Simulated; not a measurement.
# Transmission over the surface Brillouin zone: Pt/BeO/Pt

Electrons pass Pt/BeO/Pt along the stacking direction (PBE). Each point is one wave vector in the plane, which is kept on the way through; one spin is counted, at the Fermi level. The mesh has 18 × 18 points. The parts are Pt fcc (111), BeO zinc blende (111) and Pt fcc (111). To fit on one net, parts of the stack are strained in the plane by up to 2.0 %. Spin–orbit coupling is left out. The barrier has eight atomic layers.

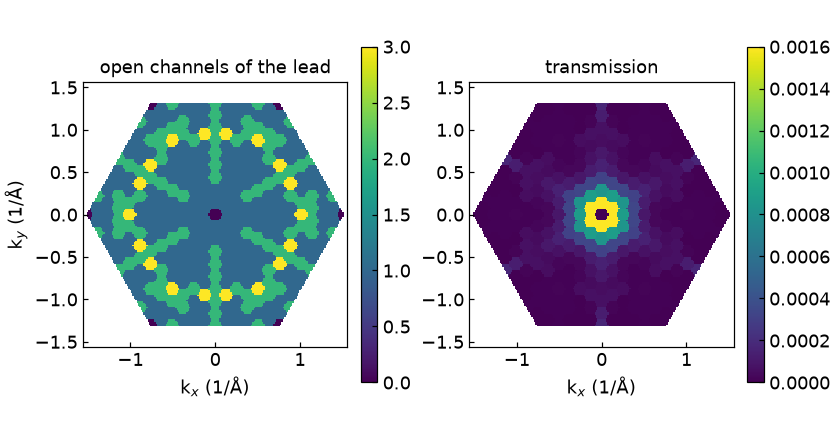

Averaged over the zone the lead offers 1.39 channels a cell and 0.00011 passes, 0.0080 %. PBE makes the gap of a barrier too small, which as a rule lets too much through.

Unless a measurement is named, the values are calculated.

Measured cost: 2.6 min on 4 threads of Arm Neoverse V1, shared host (SCF, transmission and DOS, PBE, BePt4O, 24 atoms, k-mesh 12×12×1, cutoff 420 eV).
